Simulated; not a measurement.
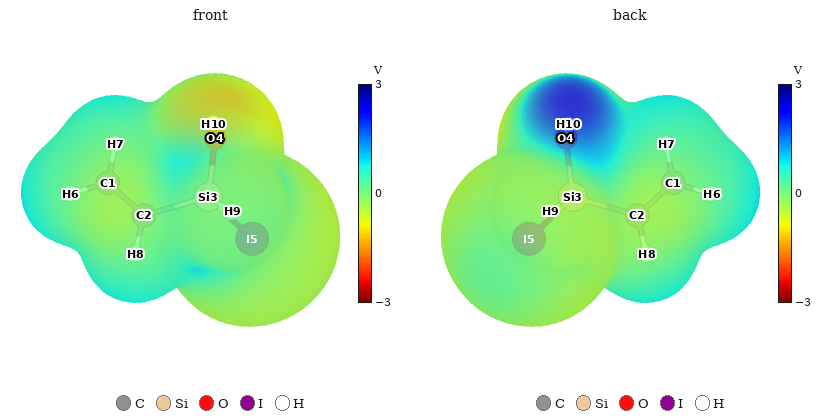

The picture shows: C₂H₅IOSi. The electrostatic potential painted on the density surface at 0.001 e/bohr³, seen from the front and from behind; the colour scale runs from red (negative) to blue (positive).

Geometry: PBE0-D4/def2-TZVP; core potentials replace the inner electrons of I.

The calculation used RKS PBE0-D4/def2-TZVPP.

| atom | x (Å) | y (Å) | z (Å) |
| --- | --- | --- | --- |
| C | 0.5366 | 1.2260 | -1.0406 |
| C | 0.0627 | 0.9756 | 0.1771 |
| Si | -0.0797 | -0.7441 | 0.8369 |
| O | 0.2907 | -1.8714 | -0.2908 |
| I | -2.3944 | -1.0377 | 1.6081 |
| H | 0.6215 | 2.2361 | -1.4308 |
| H | 0.8648 | 0.4264 | -1.6985 |
| H | -0.2532 | 1.8072 | 0.8041 |
| H | 0.8032 | -0.9970 | 1.9941 |
| H | -0.3693 | -2.0723 | -0.9567 |

**Where is the surface potential most negative and most positive?**

The most negative region (about −0.9 V) lies over O4, the most positive (about +2.2 V) over H10. I5 shows a σ-hole: about +0.3 V at the tip opposite its bond, against about −0.3 V on its flanks.

A run of the PBE0-D4/def2-TZVPP single point behind this (10 atoms in its input) took 3 s of wall time on 4 threads of Arm Neoverse V2. The command was `dft run in.yaml --threads 4 --pin off --events-out ev --progress --plain --max-ram 10444MiB`. The host was shared, so the time is rough. The program was a development build.
